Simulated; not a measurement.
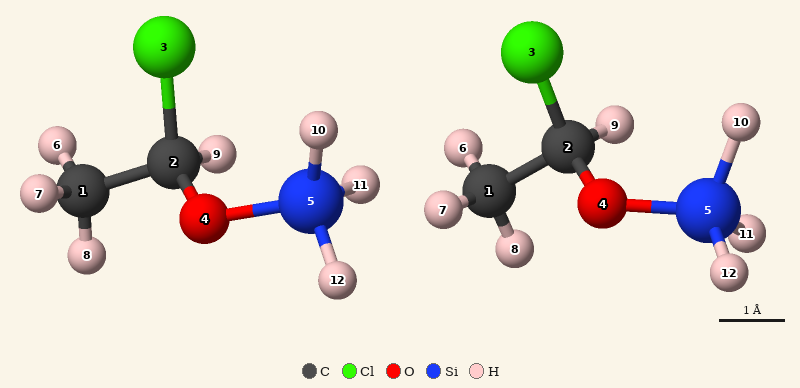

Two geometries of C2H7ClOSi, drawn at one scale. One is the start of a relaxation, the other its converged end. The picture is a ball-and-stick view, seen from a free direction.

The calculation used an electronic-structure code, UKS PBE0/STO-3G. Set-up: collinear spin; force threshold 0.02 eV/Å; at most 40 steps.

> Which geometry has the lower energy?

The left one is the relaxed one. The run prepares the start of a later molecular dynamics calculation, from a guessed geometry. After 9 geometry steps the energy has fallen by 0.695 eV. Largest force component: 3.4 eV/Å at the start, 0.01 eV/Å at the end. H11 moves most after the best rigid fit: 0.82 Å. By element the largest moves are H 0.82 Å, Cl 0.59 Å, O 0.32 Å, C 0.30 Å, Si 0.17 Å. Near-neighbour distances that change, for instance: C2–Cl3 1.759 → 1.909 Å, O4–Si5 1.653 → 1.734 Å, C2–O4 1.470 → 1.400 Å, Si5–H10 1.512 → 1.445 Å. Bond angles that change, for instance: Cl3–C2–O4 107.2° → 112.5°, O4–Si5–H12 108.6° → 104.3°, H6–C1–H7 113.7° → 109.4°. Among other motions, groups turn about C2–O4 by about 35°.

Limits of the set-up: STO-3G is a minimal basis, so the numbers are rough.

Time and hardware: the PBE0/STO-3G relaxation behind this (12 atoms in its input) took 16 s (wall time) on one thread of AMD EPYC 9R45 (Zen 5), with a peak memory of 0.19 GiB. The command was `dft run input.yaml --threads 1 --pin off --max-ram 2048MiB --backend cpu --events-out ev --progress --plain --runs-dir out`. The host was shared with other jobs. The program was a development build.
